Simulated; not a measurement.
# KBe2: a trial structure relaxed

The task: take a trial cell of KBe2 to zero force and stress.

Computed with an electronic-structure code (DFT PBE, scalar-relativistic, plane waves, PAW, unless a step's input says otherwise).

**1. The starting structure**

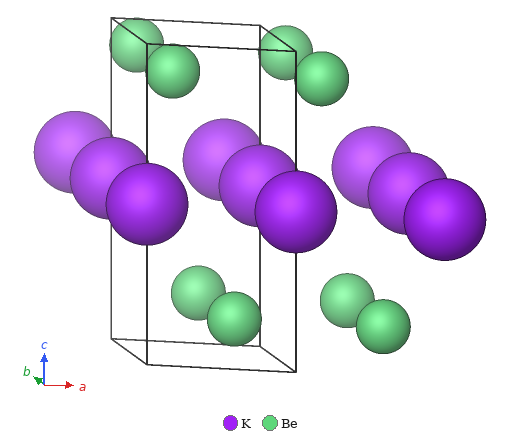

The starting structure, seen slightly off an axis (potassium purple, beryllium green). 2×2×1 cells are drawn. Atoms on the faces are drawn again on the opposite ones.

Structure file:

```cif
data_structure
_symmetry_space_group_name_H-M 'P 1'
_symmetry_Int_Tables_number 1
_cell_length_a 3.6028
_cell_length_b 3.6028
_cell_length_c 7.5514
_cell_angle_alpha 90.000
_cell_angle_beta 90.000
_cell_angle_gamma 120.000
_cell_volume 84.89
loop_
_atom_site_label
_atom_site_type_symbol
_atom_site_fract_x
_atom_site_fract_y
_atom_site_fract_z
_atom_site_occupancy
K1 K 0.00000 0.00000 0.50000 1
Be1 Be 0.33333 0.66667 0.86880 1
Be2 Be 0.66667 0.33333 0.13120 1
```

A structure generator made this guess: close-packed layers stacked ABC|A (P-3m1, No. 164). Its size is a rough estimate.

**2. Probe: one point on a coarse mesh**

input.yaml

```yaml
crystal:
  lattice:
    - [3.60282124, 0.0, 0.0]
    - [-1.80141062, 3.12013472, 0.0]
    - [0.0, 0.0, 7.55136807]
  atoms:
    - { symbol: K, position: [0.0, 0.0, 0.5] }
    - { symbol: Be, position: [0.33333333, 0.66666667, 0.86879519] }
    - { symbol: Be, position: [0.66666667, 0.33333333, 0.13120481] }
basis:
  ecutwfc: 420
kpoints:
  mp_grid: { grid: [6, 6, 2] }
hamiltonian:
  xc: pbe
scf:
  occupations: { method: gaussian, width: 0.1 }
  lower_state_search: "off"
output:
  forces: true
  stress: true
  eigenvalues: true
```

Started as:

```bash
> dft run input.yaml --threads 1 --pin off --max-ram 2048MiB --backend cpu --events-out ev --progress --plain --runs-dir out
```

The program printed (excerpt; [...] marks lines left out):

```text
[...]
SCF converged after 8 iterations
Free energy (F): -1718.764124 eV
[...]
E sigma→0 (E₀):  -1718.762275 eV
Entropy (-TS):   -0.003699 eV (-1.233 meV/atom)
Fermi energy:    2.464433 eV
[...]
--- Forces (eV/Å), atoms counted from 1 ---
  atom   1  K     -0.00000000    -0.00000000     0.00000000
  atom   2  Be     0.00000000     0.00000000     1.17333580
  atom   3  Be    -0.00000000    -0.00000000    -1.17333580
[...]
--- Stress (GPa, compression-positive) ---
       -3.465222       0.000000       0.000000
        0.000000      -3.465222      -0.000000
        0.000000      -0.000000      -7.047997
  P = ⅓ Tr σ = -4.6595 GPa (-46.595 kbar)
--- Band table (eV; the first three rows and the last of 14) ---
  k-point 0: bands = ["-29.0636", "-12.4608", "-12.3397", "-12.3397", "-2.5809", "0.2961", "1.2234", "5.4030", "7.3469", "7.3469", "8.4384"]
[...]
```

Wall time 1.7 s (1 thread of Arm Neoverse V1, shared host); peak memory 0.29 GiB.

From the probe: pressure -4.7 GPa, largest force 1.17 eV/Å, gap on this mesh none (metal). A cheap, loose relaxation comes first.

**3. Coarse relaxation**

input.yaml, as its differences from that of step 2:

```diff
@@ -22 +22,6 @@
   eigenvalues: true
+relax:
+  adjacent_minimum: "off"
+  f_tol: 0.04
+  max_steps: 70
+  cell: { stress_tol: 0.4 }
```

Started as:

```bash
> dft run input.yaml --threads 1 --pin off --max-ram 2048MiB --backend cpu --events-out ev --progress --plain --runs-dir out
```

The program printed:

```text
Warning: RAYON_NUM_THREADS=1 ignored (pool sized by the plan → 1); use --threads N
Engine: dft, aarch64-unknown-linux-gnu
Pseudopotentials: kind: paw
Pseudopotential: K, paw, valence charge 9, recommended cutoff 420 eV (normal), K.paw
Pseudopotential: Be, paw, valence charge 2, recommended cutoff 420 eV (normal), Be.paw
Functional definition: PBE
  parameter kappa = 0.804
  parameter beta = 0.06672455060314922
  exchange = pbe_x(kappa = kappa, mu = beta*pi^2/3)
  correlation = pbe_c(beta = beta)
Crystal: 3 atoms, lattice volume = 84.887 Å³
Basis set: ecut = 420 eV, 1645 PW (Γ), exchange–correlation on 50×50×108 points (8 copies of the dense FFT grid, shifted against one another)
Bands: 11, of which v1, the nominal top of the filled ones, is band 7 counted from 1 (6 counted from 0)
Symmetry: 12 space group operations
Space group: P-3m1 (ITA 164), of the structure as read, at distance tolerance 4.4e-5 Å
k-points: 14 of 72
Non-local potential: K, projectors of the file, l = 0: 3, l = 1: 2, l = 2: 2
Non-local potential: Be, projectors of the file, l = 0: 2, l = 1: 2, l = 2: 1
PAW form: soft (Blöchl's): semilocal exchange-correlation on the pseudo side does not see the compensation charge
PAW one-centre angular grid: K, 110 points (default); XC on 64 Gauss nodes
PAW one-centre angular grid: Be, 110 points (default); XC on 64 Gauss nodes
Initial density: superposition of atomic densities (neutral atoms: chi_scale 0, normalization atom), corrected by the library's trained network
Initial wavefunctions: pseudopotential atomic-orbital guess
Functional: x = pbe(κ = 0.804, μ = 0.2195149727645171), c = pbe(β = 0.06672455060314922)
SCF iter   1: F=—  HF=-1718.779554 eV  |F-HF|=—  |Δ(HF+E_count)|=         —  Δρ=4.17e-3  dr2=7.74e-2  ethr=1.77e-3  ⟨swp⟩=5.4  Hψ=1001  notcnv=0
preconditioner: auto → none  [insulator: Δε(μ)=0.151 eV  Ē_g=4.355 eV  σ=0.100 eV  W_gap=0.69  n_scr=4 (ndim 8)  ℏωp=9.0 eV  f_vac=0.000  D(μ)=0.64/eV (n_scr^D=2)  ε∞_Penn≈5.3]
SCF iter   2: F=—  HF=-1718.776537 eV  |F-HF|=—  |Δ(HF+E_count)|=   3.02e-3  Δρ=2.94e-3  dr2=6.64e-2  ethr=5.96e-4  ⟨swp⟩=2.0  Hψ=309  notcnv=0  defer=3
SCF iter   3: F=—  HF=-1718.763929 eV  |F-HF|=—  |Δ(HF+E_count)|=   1.26e-2  Δρ=1.31e-3  dr2=2.41e-3  ethr=5.11e-4  ⟨swp⟩=2.0  Hψ=243  notcnv=0  defer=3
SCF iter   4: F=—  HF=-1718.764269 eV  |F-HF|=—  |Δ(HF+E_count)|=   3.39e-4  Δρ=2.65e-4  dr2=5.26e-4  ethr=1.85e-5  ⟨swp⟩=1.9  Hψ=166  notcnv=0  defer=3
SCF iter   5: F=—  HF=-1718.764179 eV  |F-HF|=—  |Δ(HF+E_count)|=   8.96e-5  Δρ=1.29e-4  dr2=1.30e-4  ethr=4.05e-6  ⟨swp⟩=1.1  Hψ=151  notcnv=0  defer=3
SCF iter   6: F=—  HF=-1718.764149 eV  |F-HF|=—  |Δ(HF+E_count)|=   3.03e-5  Δρ=1.72e-5  dr2=4.96e-7  ethr=1.00e-6  ⟨swp⟩=1.7  Hψ=163  notcnv=0  defer=3
SCF iter   7: F=—  HF=-1718.764124 eV  |F-HF|=—  |Δ(HF+E_count)|=   2.50e-5  Δρ=3.34e-6  dr2=3.16e-8  ethr=7.69e-10  ⟨swp⟩=6.3  Hψ=825  notcnv=0
SCF iter   8: F=-1718.764124 eV  HF=-1718.764124 eV  |F-HF|=1.43e-11  |Δ(HF+E_count)|=   3.59e-9  Δρ=5.17e-7  dr2=2.12e-10  ethr=2.43e-10  ⟨swp⟩=2.1  Hψ=456  notcnv=0
SCF 1 converged in 8 iterations: F = -1718.764124 eV  dr2 = 2.12e-10
relax step   1: F+E_penalty+E_count = -1718.76412397 eV  Δ(F+E_penalty+E_count) = +0.000e0 eV  max|allowed force component| = 1.173e0 eV/Å  Δτ_max = 0.0000 Å  P = -4.659 GPa  Ω = 84.887 Å³  (8 SCF iters, dr2 threshold 1.00e-7 eV, accepted)
Crystal: 3 atoms, lattice volume = 79.535 Å³
Basis set: ecut = 420 eV, 1519 PW (Γ), exchange–correlation on 50×50×108 points (8 copies of the dense FFT grid, shifted against one another)
Initial density: handed on by an earlier stage of this run
Initial wavefunctions: those handed on with the density
iter 1 solved again at ethr=3.62e-4 eV; its pass at ethr=3.10e-3 eV (dr2=4.71e-2 eV) is discarded
SCF iter   1: F=—  HF=-1719.365564 eV  |F-HF|=—  |Δ(HF+E_count)|=         —  Δρ=3.97e-3  dr2=4.86e-2  ethr=3.62e-4  ⟨swp⟩=1.0  Hψ=1362  notcnv=0
preconditioner: auto → none  [metal: Δε(μ)=0.095 eV  Ē_g=4.566 eV  σ=0.100 eV  W_gap=0.43  n_scr=4 (ndim 8)  ℏωp=9.3 eV  f_vac=0.000  D(μ)=2.22/eV (n_scr^D=22)]
SCF iter   2: F=—  HF=-1719.360772 eV  |F-HF|=—  |Δ(HF+E_count)|=   4.79e-3  Δρ=1.97e-3  dr2=2.07e-2  ethr=3.62e-4  ⟨swp⟩=2.0  Hψ=242  notcnv=0
SCF iter   3: F=—  HF=-1719.355424 eV  |F-HF|=—  |Δ(HF+E_count)|=   5.35e-3  Δρ=9.70e-4  dr2=5.34e-4  ethr=1.59e-4  ⟨swp⟩=1.4  Hψ=232  notcnv=0
SCF iter   4: F=—  HF=-1719.355620 eV  |F-HF|=—  |Δ(HF+E_count)|=   1.96e-4  Δρ=2.00e-4  dr2=6.90e-5  ethr=4.10e-6  ⟨swp⟩=2.0  Hψ=185  notcnv=0
SCF iter   5: F=—  HF=-1719.355614 eV  |F-HF|=—  |Δ(HF+E_count)|=   5.62e-6  Δρ=5.44e-5  dr2=5.23e-6  ethr=5.31e-7  ⟨swp⟩=1.6  Hψ=163  notcnv=0
SCF iter   6: F=—  HF=-1719.355614 eV  |F-HF|=—  |Δ(HF+E_count)|=   9.02e-8  Δρ=1.44e-5  dr2=6.59e-7  ethr=4.02e-8  ⟨swp⟩=1.9  Hψ=179  notcnv=0
SCF iter   7: F=-1719.355614 eV  HF=-1719.355614 eV  |F-HF|=9.24e-8  |Δ(HF+E_count)|=   1.49e-7  Δρ=5.62e-6  dr2=1.19e-7  ethr=2.31e-9  ⟨swp⟩=3.9  Hψ=519  notcnv=0
SCF 2 converged in 7 iterations: F = -1719.355614 eV  dr2 = 1.19e-7
relax step   2: F+E_penalty+E_count = -1719.35561403 eV  Δ(F+E_penalty+E_count) = -5.915e-1 eV  max|allowed force component| = 8.442e-1 eV/Å  Δτ_max = 0.1947 Å  P = -4.740 GPa  Ω = 79.535 Å³  energy of the carried Pulay correction = +2.509e-4 eV  (7 SCF iters, dr2 threshold 3.00e-7 eV, accepted)
Crystal: 3 atoms, lattice volume = 70.700 Å³
Basis set: ecut = 420 eV, 1355 PW (Γ), exchange–correlation on 50×50×108 points (8 copies of the dense FFT grid, shifted against one another)
iter 1 solved again at ethr=2.83e-3 eV; its pass at ethr=3.10e-3 eV (dr2=3.68e-1 eV) is discarded
SCF iter   1: F=—  HF=-1719.892110 eV  |F-HF|=—  |Δ(HF+E_count)|=         —  Δρ=1.06e-2  dr2=3.72e-1  ethr=2.83e-3  ⟨swp⟩=1.0  Hψ=1317  notcnv=0
preconditioner: auto → none  [metal: Δε(μ)=0.060 eV  Ē_g=4.941 eV  σ=0.100 eV  W_gap=0.30  n_scr=4 (ndim 8)  ℏωp=9.9 eV  f_vac=0.000  D(μ)=4.09/eV (n_scr^D=36)]
SCF iter   2: F=—  HF=-1719.859737 eV  |F-HF|=—  |Δ(HF+E_count)|=   3.24e-2  Δρ=8.97e-3  dr2=4.46e-1  ethr=2.83e-3  ⟨swp⟩=2.1  Hψ=262  notcnv=0
SCF iter   3: F=—  HF=-1719.795134 eV  |F-HF|=—  |Δ(HF+E_count)|=   6.46e-2  Δρ=3.28e-3  dr2=2.36e-2  ethr=2.83e-3  ⟨swp⟩=1.4  Hψ=272  notcnv=0
SCF iter   4: F=—  HF=-1719.796180 eV  |F-HF|=—  |Δ(HF+E_count)|=   1.05e-3  Δρ=2.77e-3  dr2=3.58e-2  ethr=1.82e-4  ⟨swp⟩=1.9  Hψ=218  notcnv=0  defer=1
SCF iter   5: F=—  HF=-1719.791122 eV  |F-HF|=—  |Δ(HF+E_count)|=   5.06e-3  Δρ=4.99e-4  dr2=1.18e-3  ethr=1.82e-4  ⟨swp⟩=1.1  Hψ=153  notcnv=0  defer=1
SCF iter   6: F=—  HF=-1719.790954 eV  |F-HF|=—  |Δ(HF+E_count)|=   1.68e-4  Δρ=3.31e-5  dr2=1.93e-6  ethr=9.07e-6  ⟨swp⟩=1.4  Hψ=181  notcnv=0  defer=1
SCF iter   7: F=—  HF=-1719.790955 eV  |F-HF|=—  |Δ(HF+E_count)|=   1.00e-6  Δρ=2.41e-5  dr2=2.41e-6  ethr=2.31e-9  ⟨swp⟩=7.0  Hψ=818  notcnv=0
SCF iter   8: F=-1719.790955 eV  HF=-1719.790955 eV  |F-HF|=1.50e-7  |Δ(HF+E_count)|=   3.49e-7  Δρ=6.37e-6  dr2=1.81e-7  ethr=2.31e-9  ⟨swp⟩=2.6  Hψ=466  notcnv=0
SCF 3 converged in 8 iterations: F = -1719.790955 eV  dr2 = 1.81e-7
relax step   3: F+E_penalty+E_count = -1719.79095469 eV  Δ(F+E_penalty+E_count) = -4.353e-1 eV  max|allowed force component| = 3.210e-1 eV/Å  Δτ_max = 0.1949 Å  P = -2.290 GPa  Ω = 70.700 Å³  energy of the carried Pulay correction = +7.030e-4 eV  (8 SCF iters, dr2 threshold 3.00e-7 eV, accepted)
[... from here on, the SCF cycles and remarks between the steps are left out ...]
relax step   4: F+E_penalty+E_count = -1719.89125736 eV  Δ(F+E_penalty+E_count) = -1.003e-1 eV  max|allowed force component| = 1.061e-1 eV/Å  Δτ_max = 0.0835 Å  P = -0.071 GPa  Ω = 65.854 Å³  energy of the carried Pulay correction = +9.736e-4 eV  (7 SCF iters, dr2 threshold 3.00e-7 eV, accepted)
relax step   5: F+E_penalty+E_count = -1719.94881804 eV  Δ(F+E_penalty+E_count) = -5.756e-2 eV  max|allowed force component| = 1.977e-1 eV/Å  Δτ_max = 0.0261 Å  P = -0.077 GPa  Ω = 63.282 Å³  energy of the carried Pulay correction = +1.124e-3 eV  (6 SCF iters, dr2 threshold 3.00e-7 eV, accepted)
relax step   6: F+E_penalty+E_count = -1719.98148052 eV  Δ(F+E_penalty+E_count) = -3.266e-2 eV  max|allowed force component| = 3.091e-1 eV/Å  Δτ_max = 0.0530 Å  P = +1.112 GPa  Ω = 61.532 Å³  energy of the carried Pulay correction = +1.230e-3 eV  (8 SCF iters, dr2 threshold 3.00e-7 eV, accepted)
relax step   7: F+E_penalty+E_count = -1720.16322582 eV  Δ(F+E_penalty+E_count) = -1.817e-1 eV  max|allowed force component| = 6.090e-1 eV/Å  Δτ_max = 0.1698 Å  P = +1.645 GPa  Ω = 63.886 Å³  energy of the carried Pulay correction = +1.089e-3 eV  (8 SCF iters, dr2 threshold 3.00e-7 eV, accepted)
relax step   8: F+E_penalty+E_count = -1720.36848349 eV  Δ(F+E_penalty+E_count) = -2.053e-1 eV  max|allowed force component| = 3.870e-1 eV/Å  Δτ_max = 0.1934 Å  P = +1.343 GPa  Ω = 65.731 Å³  energy of the carried Pulay correction = +9.808e-4 eV  (6 SCF iters, dr2 threshold 3.00e-7 eV, accepted)
relax step   9: F+E_penalty+E_count = -1720.43047463 eV  Δ(F+E_penalty+E_count) = -6.199e-2 eV  max|allowed force component| = 2.240e-1 eV/Å  Δτ_max = 0.1918 Å  P = -0.113 GPa  Ω = 69.215 Å³  energy of the carried Pulay correction = +7.841e-4 eV  (5 SCF iters, dr2 threshold 3.00e-7 eV, accepted)
relax step  10: F+E_penalty+E_count = -1720.44058492 eV  Δ(F+E_penalty+E_count) = -1.011e-2 eV  max|allowed force component| = 1.461e-2 eV/Å  Δτ_max = 0.0685 Å  P = -0.407 GPa  Ω = 69.614 Å³  energy of the carried Pulay correction = +7.622e-4 eV  (5 SCF iters, dr2 threshold 3.00e-7 eV, accepted)
relax step  11: F+E_penalty+E_count = -1720.44185780 eV  Δ(F+E_penalty+E_count) = -1.273e-3 eV  max|allowed force component| = 1.416e-4 eV/Å  Δτ_max = 0.0043 Å  P = +0.087 GPa  Ω = 68.529 Å³  energy of the carried Pulay correction = +8.221e-4 eV  (5 SCF iters, dr2 threshold 3.00e-7 eV, accepted)
Basis set: ecut = 420 eV, 1397 PW (Γ), exchange–correlation on 54×54×72 points (8 copies of the dense FFT grid, shifted against one another)
Initial wavefunctions: pseudopotential atomic-orbital guess (no wavefunctions were taken with the density)
iter 1 solved again at ethr=1.08e-7 eV; its pass at ethr=3.10e-3 eV (dr2=1.40e-5 eV) is discarded
SCF iter   1: F=—  HF=-1720.442727 eV  |F-HF|=—  |Δ(HF+E_count)|=         —  Δρ=8.99e-5  dr2=5.81e-7  ethr=1.08e-7  ⟨swp⟩=3.2  Hψ=1469  notcnv=0
preconditioner: auto → none  [insulator: Δε(μ)=0.140 eV  Ē_g=11.968 eV  σ=0.100 eV  W_gap=0.61  n_scr=8 (ndim 8)  ℏωp=14.9 eV  f_vac=0.000  D(μ)=1.21/eV (n_scr^D=2)  ε∞_Penn≈2.5]
SCF iter   2: F=—  HF=-1720.442675 eV  |F-HF|=—  |Δ(HF+E_count)|=   5.19e-5  Δρ=4.51e-5  dr2=1.36e-7  ethr=4.47e-9  ⟨swp⟩=2.1  Hψ=199  notcnv=0
SCF iter   3: F=—  HF=-1720.442678 eV  |F-HF|=—  |Δ(HF+E_count)|=   2.25e-6  Δρ=4.42e-6  dr2=3.70e-9  ethr=1.05e-9  ⟨swp⟩=2.1  Hψ=192  notcnv=0
SCF iter   4: F=-1720.442678 eV  HF=-1720.442678 eV  |F-HF|=7.62e-11  |Δ(HF+E_count)|=   1.97e-8  Δρ=3.09e-7  dr2=2.83e-11  ethr=1.48e-11  ⟨swp⟩=4.6  Hψ=547  notcnv=0
SCF 12 converged in 4 iterations: F = -1720.442678 eV  dr2 = 2.83e-11
relax step  12: F+E_penalty+E_count = -1720.44267761 eV  Δ(F+E_penalty+E_count) = -8.198e-4 eV  max|allowed force component| = 1.432e-4 eV/Å  Δτ_max = 0.0000 Å  P = +0.103 GPa  Ω = 68.529 Å³  stress off target by 2.14e-1 GPa  SCF on the basis re-selected at this cell (its energy is not comparable with the rows above)  (4 SCF iters)
basis re-selected at this cell: Δ(F+E_penalty+E_count) = -8.198e-4 eV, ΔP = +0.015 GPa vs the last step (what re-selecting the basis moved, of the pressure what is left beyond the Pulay correction that the steps carried, after the strain that the cell walked since its last selection, with what the two solves' SCF thresholds leave and, on support functions, any second-order correction that the steps lacked; it is no measure of the basis error at this ecutwfc). The dense FFT grid was sized anew with the basis: this SCF ran on 27×27×36 points, the steps before it on 25×25×54, so part of this shift can come from that change (see relax.cell in the input reference). This SCF's stress stands 2.14e-1 GPa from its target on what of the cell is left free (relax.cell.stress_tol is 4.00e-1 GPa) and its largest allowed force component is 1.43e-4 eV/Å (relax.f_tol is 4.00e-2 eV/Å): within both
SCF converged after 4 iterations
Free energy (F): -1720.442678 eV
Harris-Foulkes:  -1720.442678 eV  (|F-HF|=7.62e-11)
Internal energy: -1720.436601 eV  (E = F + TS)
E sigma→0 (E₀):  -1720.439639 eV
Entropy (-TS):   -0.006076 eV (-2.025 meV/atom)
Fermi energy:    3.583269 eV
--- Per-component energies (eV) ---
  E_band       = -111.518676
  E_kinetic    = 285.887898
  E_local      = -647.775308  (includes V_loc(G=0)·N_el)
  E_nonlocal   = 23.849233
  E_hartree    = 229.318855
  E_xc         = -169.865383
  E_vxc        = -200.177659  (∫ρ·V_xc dr)
  E_paw        = -901.092310  (= ΣΔE_a)
  E_vpaw       = -31.940462  (= ΣTr[D̂ρ^β])
  E_aug_tail   = -0.000005  (compensation charges beyond the density's cutoff)
  E_ewald      = -540.759580
  E_smearing   = -0.006076  (= −TS)
  E_closure    = 0.000000  (closes the sum)
  Σ components = -1720.442678   (vs F -1720.442678, Δ=0.00e0)
--- Forces (eV/Å), atoms counted from 1 ---
  atom   1  K      0.00000000     0.00000000     0.00000000
  atom   2  Be    -0.00000000    -0.00000000    -0.00014322
  atom   3  Be     0.00000000     0.00000000     0.00014322
  max |Σ_I F_I| component: 9.25e-18 eV/Å
--- Stress (GPa, compression-positive) ---
        0.214215      -0.000000       0.000000
        0.000000       0.214215       0.000000
        0.000000       0.000000      -0.120549
  P = ⅓ Tr σ = 0.1026 GPa (1.026 kbar)
--- Band table (eV; the first three rows and the last of 14) ---
  k-point 0: bands = ["-27.1488", "-10.5949", "-10.5924", "-10.5924", "-1.9618", "3.4736", "5.3419", "5.5819", "5.5819", "9.7056", "9.7056"]
  k-point 1: bands = ["-27.1481", "-10.6379", "-10.5906", "-10.5906", "-1.2935", "1.3535", "5.8635", "5.8635", "8.3026", "8.6386", "8.6386"]
  k-point 2: bands = ["-27.1423", "-10.6688", "-10.6089", "-10.5803", "-1.6459", "3.6139", "4.4050", "5.1667", "5.7323", "8.6884", "9.8034"]
  k-point 13: bands = ["-27.1189", "-10.7908", "-10.7908", "-10.5570", "1.1725", "1.1725", "2.5801", "4.6279", "4.6279", "8.7717", "11.1679"]
--- Relaxed structure (11 steps of the walk, 11 accepted, 1 SCFs on fresh bases) ---
  F+E_penalty+E_count = -1720.44267761 eV   max|allowed force component| = 1.432e-4 eV/Å   (the final SCF, on the basis selected at the relaxed cell)
  cell:  # Å, volume = 68.5294 Å³
    - [3.968753260023747, -8.420438237944671e-33, -1.0768072249514579e-16]
    - [-1.9843766300118735, 3.4370411445328726, 5.38403612475729e-17]
    - [-2.2569445313127737e-16, 5.5152809597729136e-33, 5.023867995052581]
  atoms:
    - { symbol: K, position: [-6.162975822039155e-33, -2.160405050167388e-34, 0.49999999999999994] }
    - { symbol: Be, position: [0.33333333333333326, 0.6666666666666664, 1.0000054061173018] }
    - { symbol: Be, position: [0.6666666666666665, 0.3333333333333332, -5.4061173017978286e-6] }
```

Run time: 15 s. Hardware: 1 thread of Arm Neoverse V1, shared host; peak memory 0.31 GiB.

Step by step:

| step | energy from step 1 (eV/cell) | largest force component (eV/Å) | pressure (GPa) | volume (Å³) |
| --- | --- | --- | --- | --- |
| 1 | 0.0000 | 1.1733 | -4.66 | 84.89 |
| 2 | -0.5915 | 0.8442 | -4.74 | 79.54 |
| 3 | -1.0268 | 0.3210 | -2.29 | 70.70 |
| 4 | -1.1271 | 0.1061 | -0.07 | 65.85 |
| 5 | -1.1847 | 0.1977 | -0.08 | 63.28 |
| 6 | -1.2174 | 0.3091 | 1.11 | 61.53 |
| 7 | -1.3991 | 0.6090 | 1.65 | 63.89 |
| 8 | -1.6044 | 0.3870 | 1.34 | 65.73 |
| 9 | -1.6664 | 0.2240 | -0.11 | 69.21 |
| 10 | -1.6765 | 0.0146 | -0.41 | 69.61 |
| 11 | -1.6777 | 0.0001 | 0.09 | 68.53 |
| 12 | -1.6786 | 0.0001 | 0.10 | 68.53 |

Step 1 is the start. Step 12 repeats the geometry before it on a plane-wave basis chosen anew for that cell, so its energy need not be comparable with the rows above.

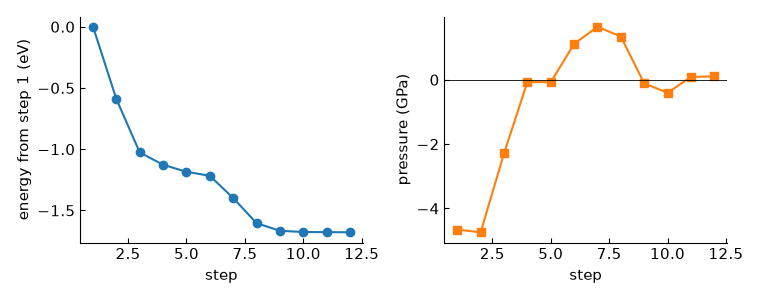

Energy and pressure along the relaxation.

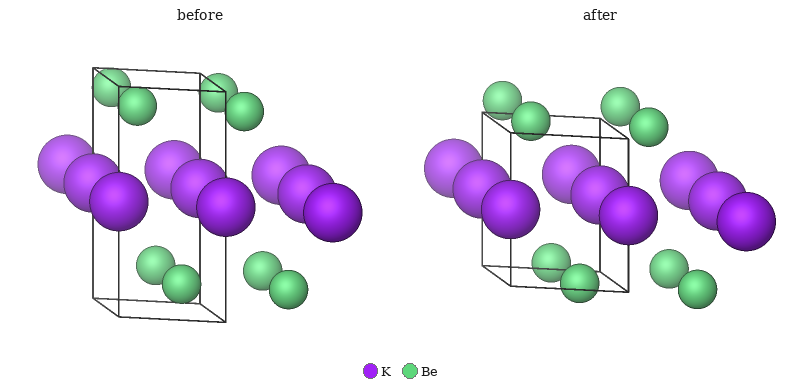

Before and after, at one scale.

|  | before | after | change |
| --- | --- | --- | --- |
| a (Å) | 3.603 | 3.969 | +10.2 % |
| b (Å) | 3.603 | 3.969 | +10.2 % |
| c (Å) | 7.551 | 5.024 | -33.5 % |
| volume (Å³/atom) | 28.30 | 22.84 | -19.3 % |
| shortest distance (Å) | 2.873 | 2.291 | -20.2 % |
| space group (0.01 Å) | P-3m1 | P6/mmm | changed |

[end of part 1 of 2]
